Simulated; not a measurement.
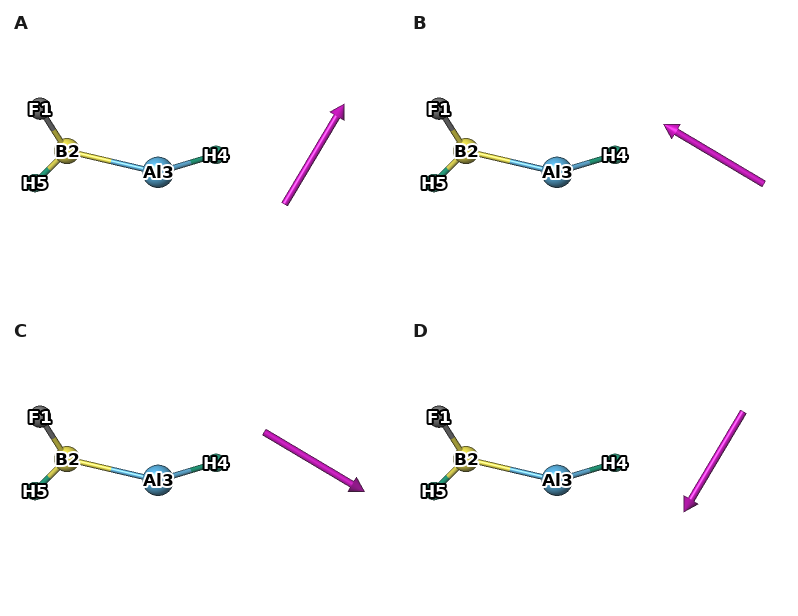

The same molecule four times, each with an arrow. Charge 0, doublet. Computed geometry: PBE-D4/def2-SVP optimisation. No frequency run is at hand to confirm it as a minimum. Method: UKS PBE-D4/def2-SVP.

### Which arrow points along the dipole moment, from the negative to the positive end?

C. The dipole moment is 0.80 D; it points from the side of F1 to the side of H4 (the outermost atoms at the two ends).

Run time: the run behind this (5 atoms in its input) took 50 s (wall time) on 2 threads of virtual AMD Turin. The host was shared, so the time is rough. The program was a development build.
